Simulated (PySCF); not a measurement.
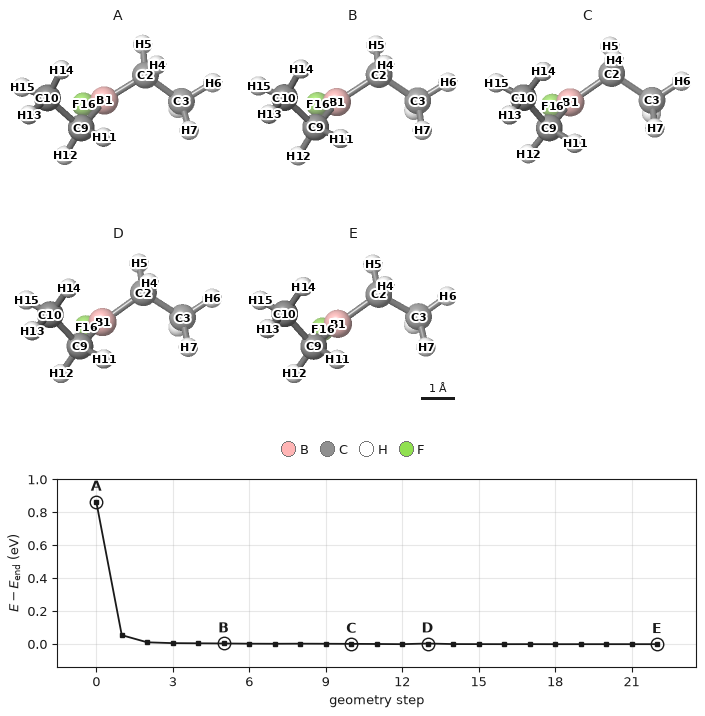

Frames of a relaxation of C4H10BF, marked on the history of the run. The picture is a ball-and-stick view, seen at a tilt.

The start comes from GFN2-xTB. Its atoms were then displaced at random by about 0.03 Å.

Computed with PySCF 2.14.0, density-fitted response routines, PBE0-D3(BJ)/def2-SVP geometry optimisation, gas phase. 

> What happens along the run?

The F atom moves most after the best rigid fit: 0.27 Å. By element the largest moves are F 0.27 Å, H 0.23 Å, B 0.18 Å, C 0.11 Å. Near-neighbour distances that change, for instance: B–C 1.703 → 1.570 Å, B–F 1.258 → 1.339 Å, C–H 1.036 → 1.101 Å, B–C 1.510 → 1.572 Å. Among the angles between lasting bonds that change: C–B–F 124.9° → 116.5°, B–C–H 119.4° → 111.2°, C–B–F 112.3° → 117.9°. The energy falls by 0.865 eV in 22 geometry steps. From step 0 to 5: an H atom moves most (0.22 Å), energy −0.861 eV. From step 5 to 10: H atoms move most (0.25 Å), energy −0.002 eV. From step 10 to 13: H atoms move most (0.27 Å), energy +0.002 eV. From step 13 to 22: an H atom moves most (0.12 Å), energy −0.004 eV.

```tsv
step	E − E(0), eV
0	0.0000
1	-0.8100
2	-0.8536
3	-0.8585
4	-0.8596
5	-0.8606
6	-0.8619
7	-0.8624
8	-0.8619
9	-0.8623
10	-0.8630
11	-0.8637
12	-0.8647
13	-0.8609
14	-0.8642
15	-0.8645
16	-0.8648
17	-0.8646
18	-0.8649
19	-0.8648
20	-0.8648
21	-0.8648
22	-0.8648
```

Run time: the PBE0-D3(BJ)/def2-SVP geometry optimisation behind this (16 atoms in its input) took 3.6 min on one thread of Arm Neoverse N1, with a peak memory of 0.54 GiB. The host was shared, so the time is rough.
